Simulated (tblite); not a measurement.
# Frequency calculation, with input and output: C3H7AlCl

- system: C3H7AlCl, multiplicity 2
- method: GFN2-xTB harmonic vibrations, gas phase (tblite 0.8.0)

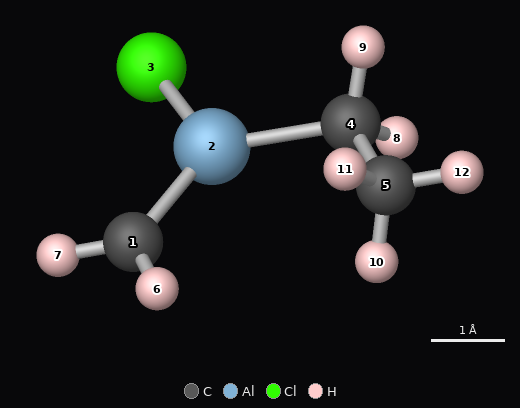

*The input geometry (ball-and-stick view, seen at a tilt; atoms are numbered from 1 in the order of the input). Sticks mark near contacts.*

Bond lengths as drawn: Al–C 1.95 to 2.01 Å, Al–Cl 2.03 Å, C–C 1.53 Å and C–H 1.08 to 1.10 Å.

## Input file
```
{"job": {"kind": "ir", "xc": "GFN2-xTB", "basis": "xTB"}, "charge": 0, "multiplicity": 2}
C      1.241395    -0.341483    -0.286092
Al    -0.143481     0.625526     0.680292
Cl     0.358679     1.604605     2.390704
C     -2.050558     0.688329     0.058694
C     -2.278841    -0.044926    -1.268929
H      1.098348    -0.905137    -1.201715
H      2.276083    -0.388268     0.045774
H     -2.713985     0.256376     0.823072
H     -2.391263     1.729557    -0.043105
H     -1.981296    -1.088706    -1.187116
H     -1.687679     0.406378    -2.063648
H     -3.328174    -0.012031    -1.564098
```

The first line tells a small driver script what to run in tblite; the rest is the geometry in Å.

Run as:
```bash
OMP_NUM_THREADS=1 python <driver script> task.json out
```

## What the program printed
```
mode    cm-1     km/mol
  1      47.7      0.62
  2      78.3      0.59
  3     129.9      5.08
  4     149.7      0.28
  5     173.4      0.08
  6     212.9      4.58
  7     216.6     10.32
  8     367.8     85.25
  9     460.8      8.73
 10     502.7     68.20
 11     557.0     34.62
 12     628.2    201.37
 13     724.0    128.01
 14     907.4      0.01
 15     975.2     21.62
 16    1044.7      9.13
 17    1210.6      1.47
 18    1222.7      5.86
 19    1358.6      0.55
 20    1410.1      0.51
 21    1458.1      2.00
 22    1501.8      2.49
 23    1505.5      0.93
 24    2852.2     19.54
 25    2877.9     35.91
 26    2981.3     14.20
 27    2990.4     67.66
 28    3014.2     34.84
 29    3021.1      7.97
 30    3025.0     52.19
ZPE 224.931  H(298)-E 250.755  G(298)-E 135.745 kJ/mol  S 385.74 J/(mol K)
```

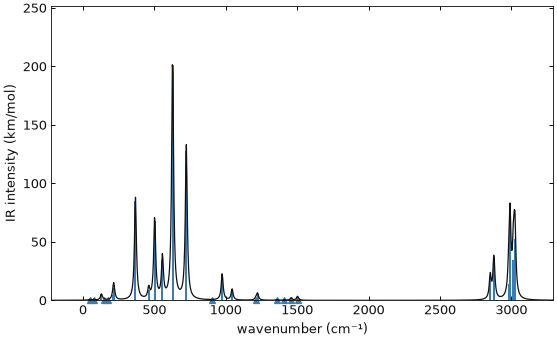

*Harmonic infrared spectrum, unscaled: sticks (degenerate modes added up, dark ones marked on the axis) with a Lorentzian envelope of 16 cm⁻¹ full width, scaled to the tallest stick.*

30 modes from 48 to 3025 cm⁻¹, none imaginary. The strongest line is at 628 cm⁻¹ (201 km/mol).

## Key numbers

```csv
quantity,value
outcome,converged
total energy,−423.6882 eV
zero-point energy,53.7600 kcal/mol
hardware,"1 CPU thread, shared host"
wall time,0.67 s
peak memory,0.62 GiB
```

Hardware: one thread of Arm Neoverse N1. The machine was shared with other jobs.
